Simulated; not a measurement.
# Na3Ru: a trial structure relaxed, part 3 of 3

Aim: relax Na3Ru from this start, TiAl3 (D0_22) type (I4/mmm, No. 139), and see where it ends.

DFT r2SCAN, scalar-relativistic, plane waves, PAW. The steps go on from the part before.

## Step 4: Full relaxation

File input.yaml:

```yaml
crystal:
  lattice:
    - [-2.1820958676, 2.1820958676, 4.5837287046]
    - [2.1820958676, -2.1820958676, 4.5837287046]
    - [2.1820958676, 2.1820958676, -4.5837287046]
  atoms:
    - { symbol: Na, position: [0.5, 0.5, 0.0] }
    - { symbol: Na, position: [0.25, 0.75, 0.5] }
    - { symbol: Na, position: [0.75, 0.25, 0.5] }
    - { symbol: Ru, position: [0.0, 0.0, 0.0] }
basis:
  ecutwfc: 500
kpoints:
  mp_grid: { grid: [16, 16, 16] }
hamiltonian:
  xc: r2scan
scf:
  occupations: { method: gaussian, width: 0.1 }
output:
  forces: true
  stress: true
  eigenvalues: true
  write_density: true
  write_potential: true
  elf: true
  volumetric_format: npy
relax:
  adjacent_minimum: "off"
  f_tol: 0.01
  max_steps: 80
  cell: { stress_tol: 0.05 }
```

The run is started by

```bash
> dft run input.yaml --threads 1 --pin off --max-ram 2560MiB --backend cpu --events-out ev --progress --plain --runs-dir out
```

Output (excerpt; [...] marks lines left out):

```text
Warning: RAYON_NUM_THREADS=1 ignored (pool sized by the plan → 1); use --threads N
[...]
Pseudopotentials: kind: paw
Pseudopotential: Na, paw, valence charge 9, recommended cutoff 500 eV (meta_gga), Na.paw
Pseudopotential: Ru, paw, valence charge 16, recommended cutoff 500 eV (meta_gga), Ru.paw
Functional definition: r2SCAN
[...]
Crystal: 4 atoms, lattice volume = 87.302 Å³
[...]
  cell:  # Å, volume = 87.5069 Å³
    - [-2.1840243187009327, 2.1840243187009327, 4.586350594876515]
    - [2.1840243187009327, -2.1840243187009327, 4.586350594876515]
    - [2.1840243187009327, 2.1840243187009327, -4.586350594876515]
  atoms:
    - { symbol: Na, position: [0.5, 0.5, 2.4440447428460287e-36] }
    - { symbol: Na, position: [0.25, 0.75, 0.5] }
    - { symbol: Na, position: [0.75, 0.25, 0.5] }
    - { symbol: Ru, position: [5.602476696863796e-37, -1.1635913139640191e-36, -6.033436442776395e-37] }
```

It took 2 min on 1 thread of Intel Xeon 6975P-C (Granite Rapids), shared host; peak memory 1.4 GiB.

The steps of the relaxation:

```
step  energy from step 1 (eV/cell)  largest force component (eV/Å)  pressure (GPa)  volume (Å³)
   1                        0.0000                          0.0000            0.10        87.30
   2                        0.0000                          0.0000            0.04        87.51
   3                       -0.0001                          0.0000            0.04        87.51
```

Step 1 is the start. Step 3 repeats the geometry before it on a plane-wave basis chosen anew for that cell, so its energy need not be comparable with the rows above.

Lengths and angles in the start's conventional setting:

|  | before | after | change |
| --- | --- | --- | --- |
| a (Å) | 4.364 | 4.368 | +0.1 % |
| b (Å) | 4.364 | 4.368 | +0.1 % |
| c (Å) | 9.167 | 9.173 | +0.1 % |
| volume (Å³/atom) | 21.83 | 21.88 | +0.2 % |
| shortest distance (Å) | 3.086 | 3.089 | +0.1 % |
| space group (0.01 Å) | I4/mmm | I4/mmm | same |

The run keeps the 16 symmetry operations of the start, so it could not have lowered the symmetry.

The maps below are laid out on this run's own conventional cell (a, b, c = 4.368, 4.368, 9.173 Å).

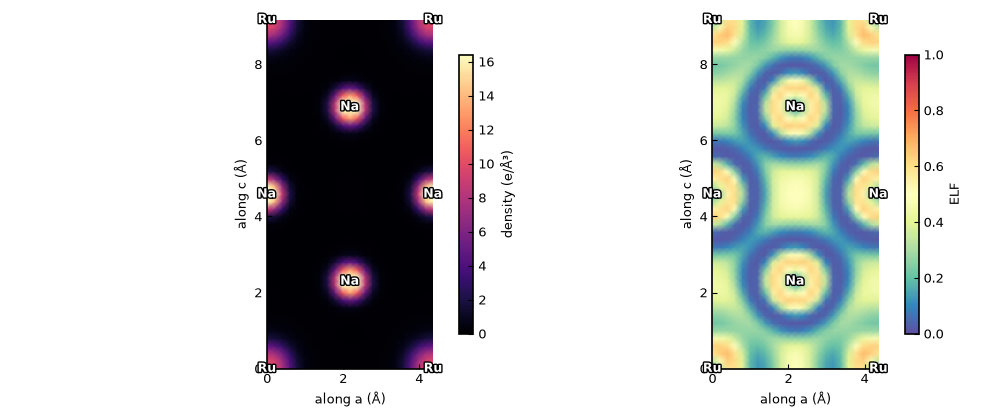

Density (left) and ELF (right) in a lattice plane of the grid's cell (edges 4.37 and 9.17 Å, at 0.000 of the third edge), which holds Na and Ru. Only atoms in the plane are labelled; the density scale stops at 16.42 e/Å³. Both are smooth fields of the valence electrons: close to the nuclei they are not physical.

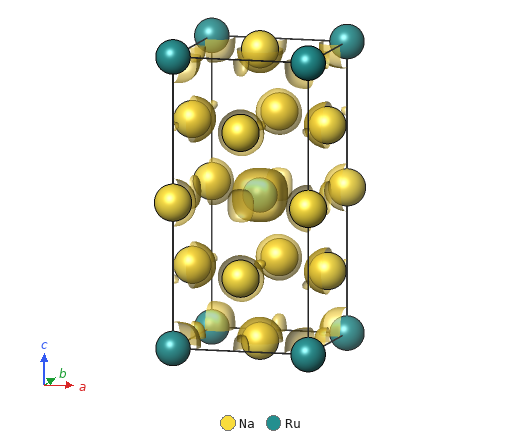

Surface of ELF = 0.44, drawn in one cell.

The highest ELF values outside the cores: 0.50 between the atoms, 2.2 Å from Na.

## Step 5: Results

The summary covers parts 1 to 3. Changes of volume or cell count from the first structure of part 1.

Formation energies count from the elements, computed with the same settings in runs not shown here.

| quantity | value |
| --- | --- |
| cell (conventional) | a = 4.368 Å, b = 4.368 Å, c = 9.173 Å, α = 90.00°, β = 90.00°, γ = 90.00° |
| space group | I4/mmm (No. 139) |
| volume | 21.88 Å³/atom |
| gap on the mesh | none (metal) |
| formation energy from the elements | +0.950 eV/atom |

**Reading.** The space group stayed I4/mmm, and from the first guess the volume went from 18.86 to 21.88 Å³/atom. The formation energy of +0.95 eV/atom is positive, so the elements lie lower than this structure; another structure of the compound can lie lower.
